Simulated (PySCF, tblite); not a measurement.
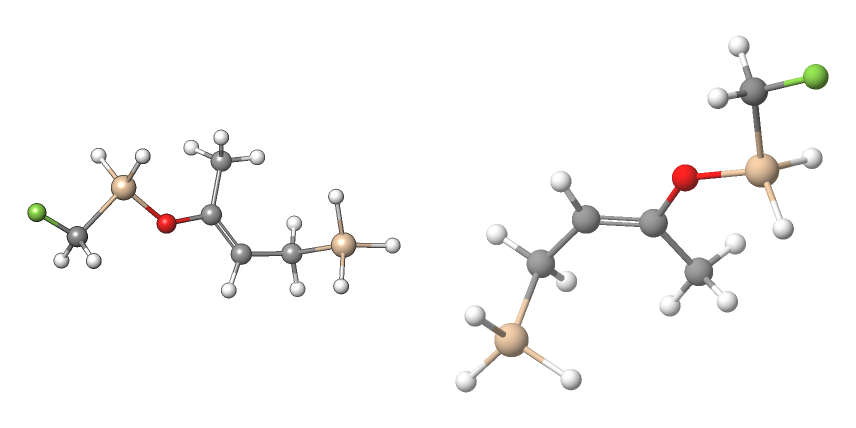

Two views of one molecule. Colours: carbon grey, silicon light orange, oxygen red, fluorine green, hydrogen white.

Computed geometry: GFN2-xTB optimisation. A GFN2-xTB frequency run at this geometry shows a minimum.

Count the atoms of each element.

C₅H₁₃FOSi₂, 22 atoms: 5 carbon, 13 hydrogen, 1 fluorine, 1 oxygen and 2 silicon.

Give the symmetry (Schoenflies symbol).

C1.

Does it have rings?

It has no ring.

Name some functional groups or characteristic bonds that it holds.

Among them: alkene, C–F bond, Si–H bond, Si–O bond.

How many bonds of each kind are drawn?

8 C–H, 5 Si–H, 3 C–C, 2 C–Si, 1 C–O, 1 O–Si, 1 C–F.

The parts below concern this one geometry. Atoms keep their numbers from picture to picture.

## Shape

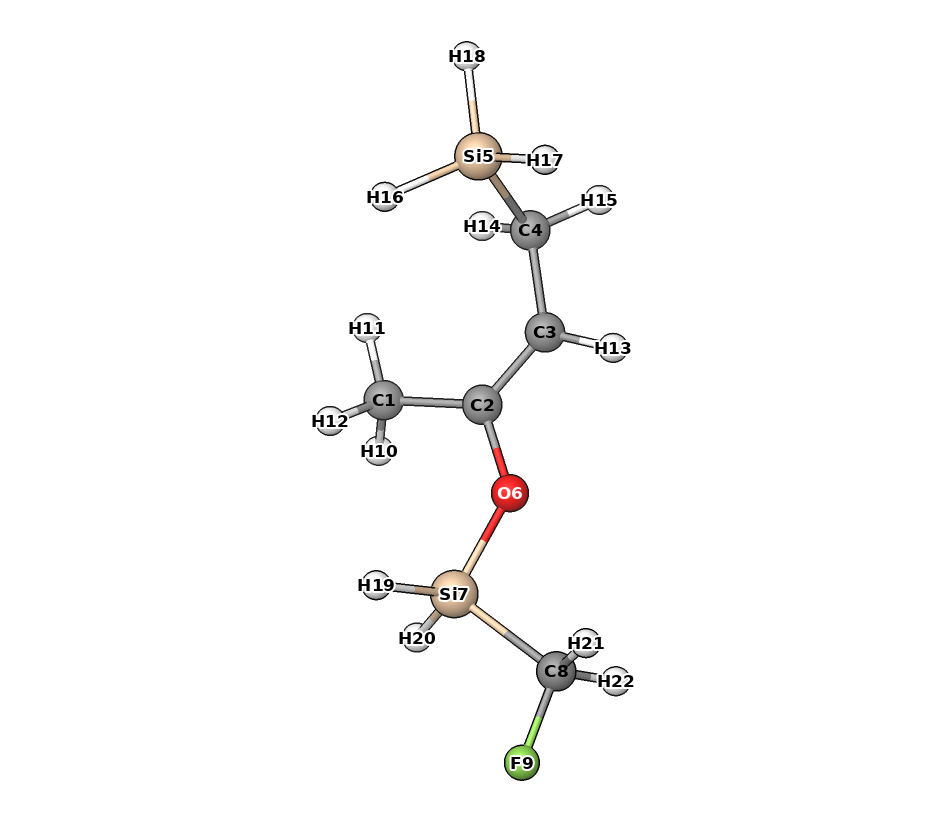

A GFN2-xTB frequency run at this geometry shows a minimum.

Describe the coordination of atom 1.

C1 has 4 neighbours (C2 at 1.49, H10 at 1.09, H11 at 1.08, H12 at 1.09 Å); the arrangement is tetrahedral.

How are the neighbours of atom 3 arranged?

C3 has 3 neighbours (C2 at 1.33, C4 at 1.49, H13 at 1.08 Å); the arrangement is trigonal planar.

How are the neighbours of atom 7 arranged?

Si7 has 4 neighbours (O6 at 1.62, C8 at 1.91, H19 at 1.47, H20 at 1.47 Å); the arrangement is tetrahedral.

How are the neighbours of atom 6 arranged?

O6 has 2 neighbours (C2 at 1.37, Si7 at 1.62 Å); the arrangement is bent.

What is the dihedral angle O6–Si7–C8–F9?

180° in size, that is anti.

## Electronic properties

A GFN2-xTB frequency run at this geometry shows a minimum. Method: PBE0/pcSseg-1, gas phase (PySCF 2.14.0).

Give the HOMO energy (Kohn–Sham orbital) at this level.

−6.33 eV.

Give the dipole moment at this level.

2.18 D.

Give the LUMO energy (Kohn–Sham orbital) at this level.

0.33 eV.

## Charges

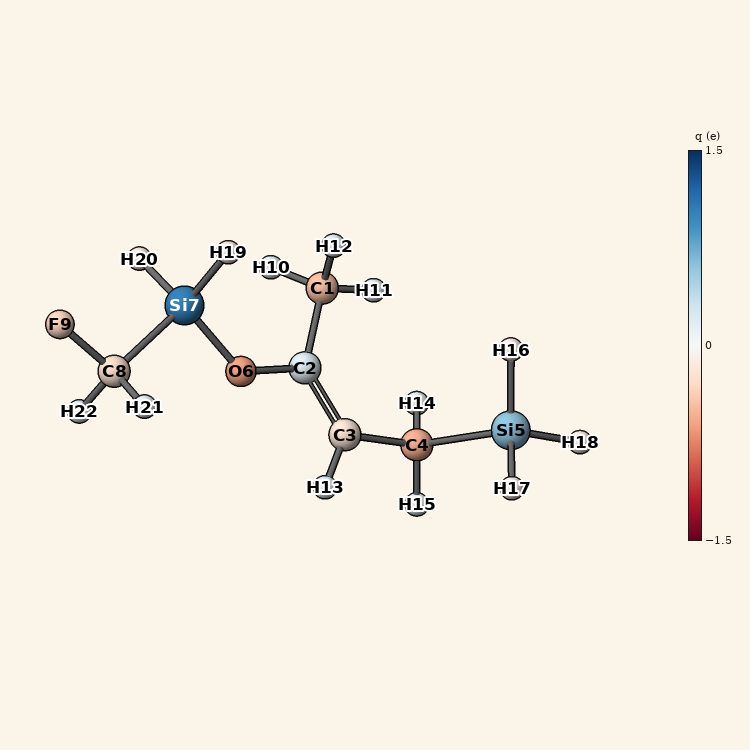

Atoms are coloured by their IAO charges. A GFN2-xTB frequency run at this geometry shows a minimum. Properties computed with PBE0/pcSseg-1, gas phase (PySCF 2.14.0).

Which atom carries the highest charge (most positive or least negative)?

Si7 (1.01 e).

And the lowest?

O6 (−0.60 e).

List the IAO charges.

```json
{"atom": "C1", "value (e)": "−0.45"}
{"atom": "C2", "value (e)": "0.19"}
{"atom": "C3", "value (e)": "−0.21"}
{"atom": "C4", "value (e)": "−0.53"}
{"atom": "Si5", "value (e)": "0.61"}
{"atom": "O6", "value (e)": "−0.60"}
{"atom": "Si7", "value (e)": "1.01"}
{"atom": "C8", "value (e)": "−0.25"}
{"atom": "F9", "value (e)": "−0.33"}
{"atom": "H10", "value (e)": "0.16"}
{"atom": "H11", "value (e)": "0.16"}
{"atom": "H12", "value (e)": "0.16"}
{"atom": "H13", "value (e)": "0.15"}
{"atom": "H14", "value (e)": "0.15"}
{"atom": "H15", "value (e)": "0.16"}
{"atom": "H16", "value (e)": "−0.12"}
{"atom": "H17", "value (e)": "−0.12"}
{"atom": "H18", "value (e)": "−0.13"}
{"atom": "H19", "value (e)": "−0.15"}
{"atom": "H20", "value (e)": "−0.15"}
{"atom": "H21", "value (e)": "0.15"}
{"atom": "H22", "value (e)": "0.15"}
```

## NMR shielding

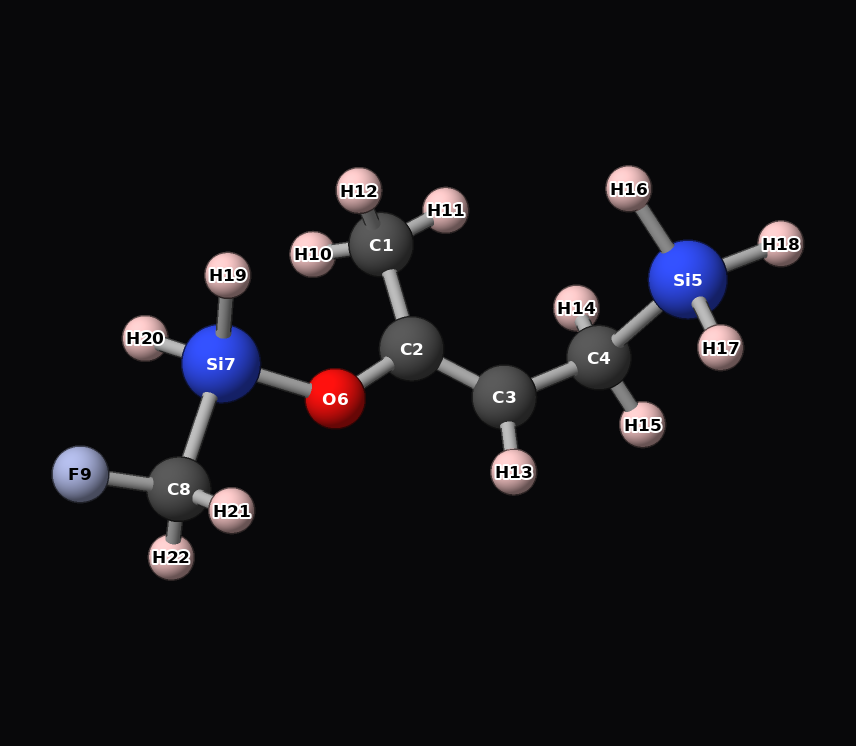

A GFN2-xTB frequency run at this geometry shows a minimum. Level of theory: GIAO PBE0/pcSseg-1 NMR shielding, non-relativistic, gas phase (PySCF 2.14.0). Principal shieldings σ11 ≤ σ22 ≤ σ33, span Ω = σ33 − σ11, skew κ = 3(σiso − σ22)/Ω.

Give the shielding tensors of the O atoms.

```csv
atom,σ11,σ22,σ33,σiso,Ω,κ
O6,154.9,268.0,275.8,232.9,120.9,−0.87
```

Shieldings and span in ppm.

The geometry is semi-empirical. Around Si such bond lengths and angles can be off by a tenth of an ångström or more and by several degrees, and values that hang on the shape move with them.

Wall-clock, with 22 atoms in the input: PBE0/pcSseg-1 NMR shielding in PySCF, 43 s, on one thread of Arm Neoverse V2. Time covers all that its run computed. The hosts were shared with other jobs, which can slow a run.
